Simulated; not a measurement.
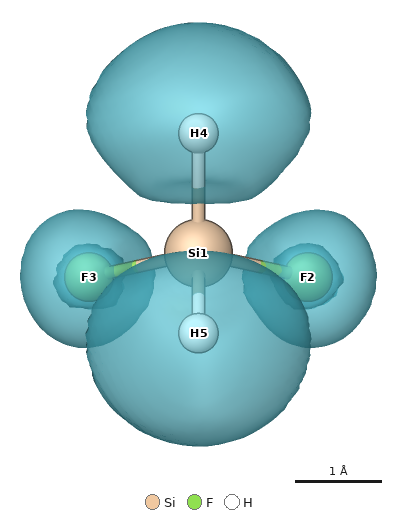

Figure 1: F2H2Si. Isosurface of the electron localisation function at 0.75 (cyan), seen from one side. Only the valence region is drawn (cores and ρ < 0.01 e/Å³ removed).

These are results of Hartree-Fock, Gaussian basis def2-SVP, not measurements.

```xyz
5

Si    0.0303   -0.0209    0.0490
F    -1.1444   -0.7711   -0.7302
F     0.2695    1.3762   -0.6861
H     1.2500   -0.8220   -0.0540
H    -0.4054    0.2378    1.4214
```

> Identify the bonds, lone pairs and shells in this picture.

The surface consists of two regions around hydrogen nuclei and two regions wrapped around F (its lone pairs, merged into a ring or cap).

Values along some short contacts:
Si–F (1.60 Å): the ELF peaks at about 0.85 in the valence shell of F, 0.6 Å from its nucleus, and is about 0.45 at the midpoint. Si–H (1.46 Å): the ELF climbs to about 1 towards the hydrogen, as it does in any bond to H.

The run behind this (5 atoms in its input) took 1.3 s (wall time) on 4 threads of Arm Neoverse V2, with a peak memory of 0.097 GiB. The host was shared, and the program was a development build.
